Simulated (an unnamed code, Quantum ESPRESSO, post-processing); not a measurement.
# Thickness dependence of 1T-MgBr2, part 3 of 7

What does each added layer of 1T-MgBr2 bring in screening, and what does it do to the gap?

Quantum ESPRESSO 7.5; plane-wave DFT, LDA, GBRV ultrasoft pseudopotentials; geometry by the unnamed code with PAW datasets.

So far. Step 3 (Ground state, 1 layer: no field): The run needed 10 iterations to bring the estimated error under 1e-09 Ry; the largest force on any atom, held or free, is 0.33 eV/Å. Step 6 (Electrostatic potential, 1 layer): The slope in the vacuum is 0.100 eV/Å for an applied 0.10 V/Å, as it should be.

## 7. Bands along a path, 1 layer: no field

A bands run reads the converged density and follows the path given under K_POINTS.

n1.f0.bands.in

```
&control
  prefix = 'n1.f0.bands'
  outdir = './out'
  pseudo_dir = './pseudo'
  calculation = 'bands'
  tefield = .true.
  dipfield = .true.
/
&system
  ibrav = 0
  nat = 3
  ntyp = 2
  ecutwfc = 40
  ecutrho = 200
  occupations = 'smearing'
  smearing = 'fd'
  degauss = 0.004
  edir = 3
  emaxpos = 0.97
  eopreg = 0.04
  eamp = 0.0
  nbnd = 16
/
&electrons
  conv_thr = 1e-07
  mixing_beta = 0.4
  electron_maxstep = 120
  mixing_mode = 'local-TF'
/
ATOMIC_SPECIES
  Br  79.9040  br_lda_v1.4.uspp.F.UPF
  Mg  24.3050  mg_lda_v1.4.uspp.F.UPF
CELL_PARAMETERS angstrom
  3.88135694639475 0.00000000000000 -0.00000000000000
  -1.94067847319738 3.36135371673305 0.00000000000000
  -0.00000000000000 0.00000000000000 19.47621236300000
ATOMIC_POSITIONS crystal
  Br  0.666666666667 0.333333333333 0.422622824544
  Mg  -0.000000000000 -0.000000000000 0.499999901540
  Br  0.333333333333 0.666666666667 0.577377273916
K_POINTS crystal_b
4
  0.0000000000 0.0000000000 0.0000000000 12
  0.5000000000 0.0000000000 0.0000000000 12
  0.3333333333 0.3333333333 0.0000000000 12
  0.0000000000 0.0000000000 0.0000000000 1
```

The run is started by

```bash
> cp -r out/n1.f0.save out/n1.f0.bands.save
> cp out/n1.f0.xml out/n1.f0.bands.xml
> OMP_NUM_THREADS=1 mpirun -n 4 pw.x -nk 4 -in n1.f0.bands.in > n1.f0.bands.out
```

Log:

```text
[banner, memory and clock lines left out]
Program PWSCF v.7.5 starts

          URL

     Presently no symmetry can be used with electric field

     Atomic positions and unit cell read from directory:
     ./out/n1.f0.bands.save/

     G-vector sticks info

     bravais-lattice index     =            0
     lattice parameter (alat)  =       7.3347  a.u.
     unit-cell volume          =    1714.7425 (a.u.)^3
     number of atoms/cell      =            3
     number of atomic types    =            2
     number of electrons       =        24.00
     number of Kohn-Sham states=           16
     kinetic-energy cutoff     =      40.0000  Ry
     charge density cutoff     =     200.0000  Ry
     Exchange-correlation=  SLA  PZ   NOGX NOGC
                           (   1   1   0   0   0   0   0)

     celldm(1)=   7.334702  celldm(2)=   0.000000  celldm(3)=   0.000000
     celldm(4)=   0.000000  celldm(5)=   0.000000  celldm(6)=   0.000000

     crystal axes: (cart. coord. in units of alat)
               a(1) = (   1.000000   0.000000  -0.000000 )
               a(2) = (  -0.500000   0.866025   0.000000 )
               a(3) = (  -0.000000   0.000000   5.017887 )

     reciprocal axes: (cart. coord. in units 2 pi/alat)
               b(1) = (  1.000000  0.577350  0.000000 )
               b(2) = ( -0.000000  1.154701 -0.000000 )
               b(3) = (  0.000000  0.000000  0.199287 )

     PseudoPot. # 1 for Br read from file:
     ./pseudo/br_lda_v1.4.uspp.F.UPF
     Pseudo is Ultrasoft + core correction, Zval =  7.0
     Generated by new atomic code, or converted to UPF format
     Using radial grid of  879 points,  6 beta functions with:
                l(1) =   0
                l(2) =   0
                l(3) =   1
                l(4) =   1
                l(5) =   2
                l(6) =   2
     Q(r) pseudized with  8 coefficients,  rinner =    1.100   1.100   1.100
                                                       1.100   1.100

     PseudoPot. # 2 for Mg read from file:
     ./pseudo/mg_lda_v1.4.uspp.F.UPF
     Pseudo is Ultrasoft, Zval = 10.0
     Generated by new atomic code, or converted to UPF format
     Using radial grid of  821 points,  7 beta functions with:
                l(1) =   0
                l(2) =   0
                l(3) =   0
                l(4) =   1
                l(5) =   1
                l(6) =   2
                l(7) =   2
     Q(r) pseudized with  8 coefficients,  rinner =    1.200   1.200   1.200
                                                       1.200   1.200

     atomic species   valence    mass     pseudopotential
     Br                7.00    79.90400     Br( 1.00)
     Mg               10.00    24.30500     Mg( 1.00)

     No symmetry found

   Cartesian axes

     site n.     atom                  positions (alat units)
         1        Br     tau(   1) = (   0.5000000   0.2886751   2.1206738  )
         2        Mg     tau(   2) = (   0.0000000   0.0000000   2.5089432  )
         3        Br     tau(   3) = (  -0.0000000   0.5773503   2.8972142  )

     number of k points=    37  Fermi-Dirac smearing, width (Ry)=  0.0040
                       cart. coord. in units 2pi/alat
        k(    1) = (   0.0000000   0.0000000   0.0000000), wk =   0.0540541
        k(    2) = (   0.0416667   0.0240563   0.0000000), wk =   0.0540541
        k(    3) = (   0.0833333   0.0481125   0.0000000), wk =   0.0540541
        k(    4) = (   0.1250000   0.0721688   0.0000000), wk =   0.0540541
        k(    5) = (   0.1666667   0.0962250   0.0000000), wk =   0.0540541
        k(    6) = (   0.2083333   0.1202813   0.0000000), wk =   0.0540541
        k(    7) = (   0.2500000   0.1443376   0.0000000), wk =   0.0540541
        k(    8) = (   0.2916667   0.1683938   0.0000000), wk =   0.0540541
        k(    9) = (   0.3333333   0.1924501   0.0000000), wk =   0.0540541
        k(   10) = (   0.3750000   0.2165064   0.0000000), wk =   0.0540541
        k(   11) = (   0.4166667   0.2405626   0.0000000), wk =   0.0540541
        k(   12) = (   0.4583333   0.2646189   0.0000000), wk =   0.0540541
        k(   13) = (   0.5000000   0.2886751   0.0000000), wk =   0.0540541
        k(   14) = (   0.4861111   0.3127314   0.0000000), wk =   0.0540541
        k(   15) = (   0.4722222   0.3367877   0.0000000), wk =   0.0540541
        k(   16) = (   0.4583333   0.3608439   0.0000000), wk =   0.0540541
        k(   17) = (   0.4444444   0.3849002   0.0000000), wk =   0.0540541
        k(   18) = (   0.4305556   0.4089564   0.0000000), wk =   0.0540541
        k(   19) = (   0.4166667   0.4330127   0.0000000), wk =   0.0540541
        k(   20) = (   0.4027778   0.4570690   0.0000000), wk =   0.0540541
        k(   21) = (   0.3888889   0.4811252   0.0000000), wk =   0.0540541
        k(   22) = (   0.3750000   0.5051815   0.0000000), wk =   0.0540541
        k(   23) = (   0.3611111   0.5292377   0.0000000), wk =   0.0540541
        k(   24) = (   0.3472222   0.5532940   0.0000000), wk =   0.0540541
        k(   25) = (   0.3333333   0.5773503   0.0000000), wk =   0.0540541
        k(   26) = (   0.3055556   0.5292377   0.0000000), wk =   0.0540541
        k(   27) = (   0.2777778   0.4811252   0.0000000), wk =   0.0540541
        k(   28) = (   0.2500000   0.4330127   0.0000000), wk =   0.0540541
        k(   29) = (   0.2222222   0.3849002   0.0000000), wk =   0.0540541
        k(   30) = (   0.1944444   0.3367877   0.0000000), wk =   0.0540541
        k(   31) = (   0.1666667   0.2886751   0.0000000), wk =   0.0540541
        k(   32) = (   0.1388889   0.2405626   0.0000000), wk =   0.0540541
        k(   33) = (   0.1111111   0.1924501   0.0000000), wk =   0.0540541
        k(   34) = (   0.0833333   0.1443376   0.0000000), wk =   0.0540541
        k(   35) = (   0.0555556   0.0962250   0.0000000), wk =   0.0540541
        k(   36) = (   0.0277778   0.0481125   0.0000000), wk =   0.0540541
        k(   37) = (   0.0000000   0.0000000   0.0000000), wk =   0.0540541

     Dense  grid:    81957 G-vectors     FFT dimensions: (  36,  36, 180)

     Smooth grid:    58715 G-vectors     FFT dimensions: (  30,  30, 150)

     The potential is recalculated from file :
     ./out/n1.f0.bands.save/charge-density

     negative rho (up, down):  6.032E-05 0.000E+00

     Adding external electric field

     Computed dipole along edir(3) :
        Dipole               -0.0000 Ry au,         -0.0000 Debye
        Dipole field         -0.0000 Ry au,

        Potential amp.        0.0000 Ry
        Total length         35.3325 bohr

     Starting wfcs are   13 randomized atomic wfcs +    3 random wfcs

     Band Structure Calculation
     Davidson diagonalization with overlap

     ethr =  4.17E-10,  avg # of iterations = 36.9

     End of band structure calculation

          k = 0.0000 0.0000 0.0000 (  7365 PWs)   bands (ev):

   -78.0090 -45.4379 -45.4354 -45.4354 -18.0716 -17.5783  -7.2961  -4.9592
    -4.8550  -4.8550  -4.5393  -4.5393  -0.0212   1.2279   2.7186   2.7530

          k = 0.0417 0.0241 0.0000 (  7371 PWs)   bands (ev):

   -78.0090 -45.4379 -45.4355 -45.4354 -18.0641 -17.5742  -7.2888  -5.0288
    -4.8730  -4.8461  -4.5963  -4.5432   0.0532   1.3016   2.7362   2.7681

          k = 0.0833 0.0481 0.0000 (  7371 PWs)   bands (ev):

   -78.0090 -45.4378 -45.4356 -45.4355 -18.0417 -17.5625  -7.2680  -5.2078
    -4.9233  -4.8470  -4.7432  -4.5564   0.2572   1.5067   2.7826   2.8121

          k = 0.1250 0.0722 0.0000 (  7361 PWs)   bands (ev):

   -78.0090 -45.4378 -45.4358 -45.4355 -18.0054 -17.5438  -7.2380  -5.4658
    -4.9977  -4.9891  -4.8152  -4.5813   0.5437   1.7905   2.8348   2.8821

          k = 0.1667 0.0962 0.0000 (  7349 PWs)   bands (ev):

   -78.0090 -45.4378 -45.4361 -45.4356 -17.9569 -17.5197  -7.2069  -5.7704
    -5.2250  -5.0872  -4.8192  -4.6181   0.8541   2.0377   2.8838   2.9764

          k = 0.2083 0.1203 0.0000 (  7351 PWs)   bands (ev):

   -78.0090 -45.4377 -45.4364 -45.4357 -17.8984 -17.4923  -7.1889  -6.0876
    -5.4521  -5.1835  -4.8250  -4.6645   1.1205   2.0950   2.9928   3.1305

          k = 0.2500 0.1443 0.0000 (  7335 PWs)   bands (ev):

   -78.0090 -45.4377 -45.4367 -45.4358 -17.8329 -17.4638  -7.2050  -6.3865
    -5.6360  -5.2799  -4.8380  -4.7166   1.2569   2.0464   3.0773   3.3701

          k = 0.2917 0.1684 0.0000 (  7355 PWs)   bands (ev):

   -78.0089 -45.4376 -45.4371 -45.4358 -17.7636 -17.4370  -7.2760  -6.6417
    -5.7516  -5.3704  -4.8612  -4.7699   1.2160   2.0408   3.1057   3.5947

          k = 0.3333 0.1925 0.0000 (  7333 PWs)   bands (ev):

   -78.0089 -45.4376 -45.4374 -45.4359 -17.6947 -17.4146  -7.4008  -6.8422
    -5.7911  -5.4505  -4.8961  -4.8201   1.0751   2.0590   3.0633   3.8045

          k = 0.3750 0.2165 0.0000 (  7307 PWs)   bands (ev):

   -78.0089 -45.4377 -45.4375 -45.4360 -17.6304 -17.3989  -7.5459  -6.9943
    -5.7704  -5.5164  -4.9416  -4.8633   0.9214   2.0666   2.9689   3.9670

          k = 0.4167 0.2406 0.0000 (  7296 PWs)   bands (ev):

   -78.0089 -45.4379 -45.4375 -45.4360 -17.5758 -17.3911  -7.6724  -7.1048
    -5.7181  -5.5653  -4.9923  -4.8964   0.7952   2.0669   2.8659   4.0273

          k = 0.4583 0.2646 0.0000 (  7298 PWs)   bands (ev):

   -78.0089 -45.4380 -45.4374 -45.4361 -17.5373 -17.3899  -7.7560  -7.1730
    -5.6660  -5.5954  -5.0360  -4.9171   0.7143   2.0670   2.7895   4.0366

          k = 0.5000 0.2887 0.0000 (  7324 PWs)   bands (ev):

   -78.0089 -45.4380 -45.4374 -45.4361 -17.5228 -17.3908  -7.7850  -7.1961
    -5.6439  -5.6056  -5.0541  -4.9242   0.6865   2.0673   2.7615   4.0361

          k = 0.4861 0.3127 0.0000 (  7296 PWs)   bands (ev):

   -78.0089 -45.4380 -45.4374 -45.4361 -17.5217 -17.3905  -7.7804  -7.1919
    -5.6450  -5.6294  -5.0483  -4.9366   0.7094   2.0943   2.7752   4.0440

          k = 0.4722 0.3368 0.0000 (  7304 PWs)   bands (ev):

   -78.0089 -45.4380 -45.4374 -45.4361 -17.5182 -17.3896  -7.7667  -7.1791
    -5.6962  -5.6491  -5.0340  -4.9718   0.7756   2.1734   2.8171   4.0678

          k = 0.4583 0.3608 0.0000 (  7314 PWs)   bands (ev):

   -78.0089 -45.4380 -45.4374 -45.4362 -17.5126 -17.3884  -7.7441  -7.1580
    -5.7960  -5.6586  -5.0241  -5.0175   0.8779   2.2992   2.8887   4.1083

          k = 0.4444 0.3849 0.0000 (  7326 PWs)   bands (ev):

   -78.0089 -45.4379 -45.4374 -45.4363 -17.5049 -17.3869  -7.7129  -7.1289
    -5.9189  -5.6783  -5.0841  -5.0036   1.0050   2.4633   2.9921   4.1667

          k = 0.4306 0.4090 0.0000 (  7326 PWs)   bands (ev):

   -78.0089 -45.4379 -45.4374 -45.4364 -17.4954 -17.3854  -7.6736  -7.0925
    -6.0562  -5.7140  -5.1401  -4.9945   1.1433   2.6539   3.1277   4.2115

          k = 0.4167 0.4330 0.0000 (  7292 PWs)   bands (ev):

   -78.0089 -45.4378 -45.4374 -45.4365 -17.4844 -17.3843  -7.6273  -7.0495
    -6.2004  -5.7709  -5.1810  -4.9913   1.2788   2.8565   3.2882   4.0779

          k = 0.4028 0.4571 0.0000 (  7290 PWs)   bands (ev):

   -78.0089 -45.4377 -45.4374 -45.4366 -17.4722 -17.3839  -7.5751  -7.0011
    -6.3448  -5.8479  -5.2014  -4.9943   1.3994   3.0541   3.4421   4.0133

          k = 0.3889 0.4811 0.0000 (  7284 PWs)   bands (ev):

   -78.0089 -45.4377 -45.4374 -45.4367 -17.4592 -17.3846  -7.5190  -6.9495
    -6.4828  -5.9375  -5.2029  -5.0036   1.4969   3.2290   3.5200   4.0860

          k = 0.3750 0.5052 0.0000 (  7292 PWs)   bands (ev):

   -78.0089 -45.4376 -45.4374 -45.4369 -17.4459 -17.3870  -7.4626  -6.8979
    -6.6072  -6.0284  -5.1897  -5.0192   1.5677   3.3665   3.5173   4.2878

          k = 0.3611 0.5292 0.0000 (  7300 PWs)   bands (ev):

   -78.0089 -45.4375 -45.4374 -45.4370 -17.4326 -17.3914  -7.4115  -6.8515
    -6.7096  -6.1081  -5.1665  -5.0410   1.6123   3.4580   3.4985   4.5247

          k = 0.3472 0.5533 0.0000 (  7288 PWs)   bands (ev):

   -78.0089 -45.4374 -45.4374 -45.4371 -17.4198 -17.3982  -7.3747  -6.8178
    -6.7789  -6.1637  -5.1365  -5.0688   1.6347   3.4925   3.5021   4.7110

          k = 0.3333 0.5774 0.0000 (  7266 PWs)   bands (ev):

   -78.0089 -45.4374 -45.4372 -45.4372 -17.4079 -17.4079  -7.3614  -6.8045
    -6.8045  -6.1837  -5.1021  -5.1021   1.6407   3.5032   3.5033   4.7749

          k = 0.3056 0.5292 0.0000 (  7281 PWs)   bands (ev):

   -78.0089 -45.4374 -45.4374 -45.4370 -17.4370 -17.3888  -7.3975  -6.8346
    -6.7308  -6.1112  -5.1819  -5.0275   1.6289   3.4122   3.5505   4.6572

          k = 0.2778 0.4811 0.0000 (  7295 PWs)   bands (ev):

   -78.0089 -45.4375 -45.4374 -45.4368 -17.4804 -17.3781  -7.4412  -6.8774
    -6.5712  -5.9430  -5.2687  -4.9538   1.6172   3.2630   3.5670   4.4720

          k = 0.2500 0.4330 0.0000 (  7321 PWs)   bands (ev):

   -78.0089 -45.4375 -45.4375 -45.4366 -17.5378 -17.3778  -7.4400  -6.8750
    -6.3960  -5.7347  -5.3416  -4.8889   1.6228   3.1146   3.4793   4.2795

          k = 0.2222 0.3849 0.0000 (  7311 PWs)   bands (ev):

   -78.0089 -45.4375 -45.4374 -45.4363 -17.6073 -17.3884  -7.3880  -6.8051
    -6.2423  -5.5136  -5.3706  -4.8380   1.6433   2.9955   3.2557   4.1689

          k = 0.1944 0.3368 0.0000 (  7337 PWs)   bands (ev):

   -78.0089 -45.4375 -45.4372 -45.4361 -17.6854 -17.4089  -7.3041  -6.6629
    -6.1207  -5.3315  -5.2960  -4.8036   1.6565   2.9085   2.9635   3.9492

          k = 0.1667 0.2887 0.0000 (  7353 PWs)   bands (ev):

   -78.0089 -45.4376 -45.4369 -45.4360 -17.7673 -17.4370  -7.2247  -6.4523
    -5.9944  -5.2342  -5.0948  -4.7849   1.6039   2.7312   2.8260   3.5617

          k = 0.1389 0.2406 0.0000 (  7349 PWs)   bands (ev):

   -78.0090 -45.4377 -45.4366 -45.4358 -17.8477 -17.4696  -7.1848  -6.1847
    -5.8080  -5.1130  -4.9228  -4.7759   1.4062   2.6688   2.6689   3.2423

          k = 0.1111 0.1925 0.0000 (  7347 PWs)   bands (ev):

   -78.0090 -45.4377 -45.4362 -45.4357 -17.9216 -17.5028  -7.1905  -5.8785
    -5.5472  -4.9944  -4.8223  -4.7376   1.0775   2.3588   2.7520   3.0464

          k = 0.0833 0.1443 0.0000 (  7339 PWs)   bands (ev):

   -78.0090 -45.4378 -45.4359 -45.4356 -17.9843 -17.5332  -7.2226  -5.5609
    -5.2491  -4.8867  -4.8178  -4.6454   0.6982   1.9653   2.8303   2.9224

          k = 0.0556 0.0962 0.0000 (  7367 PWs)   bands (ev):

   -78.0090 -45.4378 -45.4357 -45.4355 -18.0319 -17.5574  -7.2594  -5.2689
    -4.9967  -4.8292  -4.7670  -4.5780   0.3406   1.5931   2.7990   2.8312

          k = 0.0278 0.0481 0.0000 (  7371 PWs)   bands (ev):

   -78.0090 -45.4379 -45.4355 -45.4355 -18.0616 -17.5729  -7.2864  -5.0496
    -4.8817  -4.8431  -4.6126  -4.5460   0.0773   1.3257   2.7418   2.7730

          k = 0.0000 0.0000 0.0000 (  7365 PWs)   bands (ev):

   -78.0090 -45.4379 -45.4354 -45.4354 -18.0716 -17.5783  -7.2961  -4.9592
    -4.8550  -4.8550  -4.5393  -4.5393  -0.0212   1.2279   2.7186   2.7530

     XML data file, pseudopotentials, collected wavefunctions

```

Numbers from this step:

| Item | Value |
| --- | --- |
| dipole along the normal | 0 e·Å |
| valence top, on the run's zero | -4.539 eV |
| conduction bottom, on the run's zero | -0.02118 eV |
| gap by band count | 4.518 eV |

Band numbers count within the set of bands kept for display. Electronic bands along the path, in eV, zero at the highest filled level of the SCF mesh; v1 is the highest filled band, c1 the lowest empty one:

```tsv
point	v4	v3	v2	v1	c1	c2
Γ	-0.32	-0.32	0.00	0.00	4.52	5.77
M	-1.10	-1.07	-0.51	-0.38	5.23	6.61
K	-2.27	-1.64	-0.56	-0.56	6.18	8.04
Γ	-0.32	-0.32	0.00	0.00	4.52	5.77
```

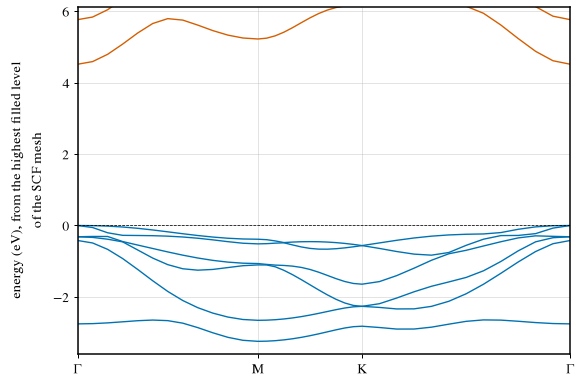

Electronic bands along the path; lines of filled and empty bands in two colours.

Along this path the valence top lies at Γ and the conduction bottom at Γ.

## 8. Polarisability from the dipole between 0 and 0.1 V/A, 1 layer

This step gave:

```
change of slope in the vacuum : 0.10000 eV/Å
polarisability a cell         : 4.545 Å³
sheet polarisability 4πα/A    : 4.378 Å
```

The change of the potential energy, second field less first by z:

```tsv
z (Å)	change of the potential energy, second field less first (eV)
0	-0.377
1	-0.655
2	-0.555
3	-0.455
4	-0.355
5	-0.255
6	-0.157
7	-0.0722
8	-0.0350
9	-0.0222
10	0.00948
11	0.0285
12	0.0474
13	0.113
14	0.208
15	0.307
16	0.407
17	0.507
18	0.607
19	0.498
```

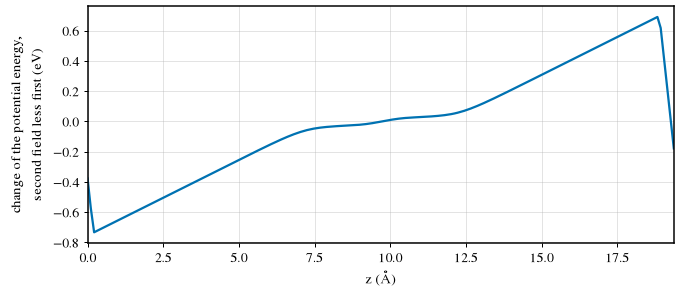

Change of the potential energy, second field less first against z.

(Part 3 of 7 ends here.)

[Logs are printed without paths, hosts, clocks, repeated set-up lines and the standing remarks that a program may print on its own settings, such as how far it seeks lower states.]

[Hosts, paths, dates, database ids (printed as entryN), source tags and the programs' standing remarks are cut or masked in the printed files.]

[Maps of the electrostatic potential energy from the unnamed code leave out the sawtooth potential of an applied field or a dipole correction, so their vacuum need not be flat; planar profiles and work functions include it.]
